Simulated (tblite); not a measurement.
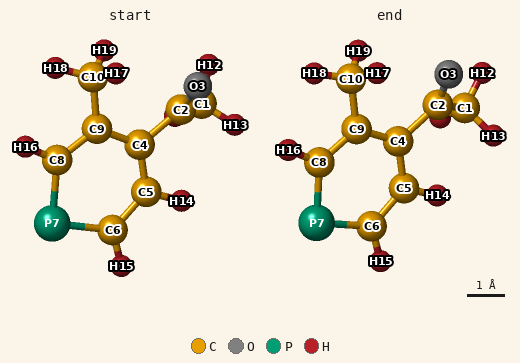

The structure of C₈H₉OP before (left) and after (right) a relaxation, at one scale.

The picture is a ball-and-stick view, seen at a tilt.

All numbers below come from GFN2-xTB geometry optimisation, gas phase in tblite. 

### What changed between the two?

The energy falls by 37.1 kJ/mol in 90 geometry steps. The O atom moves most after the best rigid fit: 0.45 Å. Largest moves by element: O 0.45 Å, H 0.43 Å, C 0.17 Å, P 0.15 Å. Among the contacts that change: C–P 1.834 → 1.731 Å, C–C 1.404 → 1.383 Å, C–C 1.515 → 1.498 Å, C–O 1.226 → 1.211 Å. Bond angles that change, for instance: H–C–H 110.9° → 107.8°, C–C–C 124.6° → 121.5°, H–C–H 110.1° → 107.0°. The run took 0.8 s on 1 thread of Intel(R) Xeon(R) Platinum 8488C, with other jobs on the host.
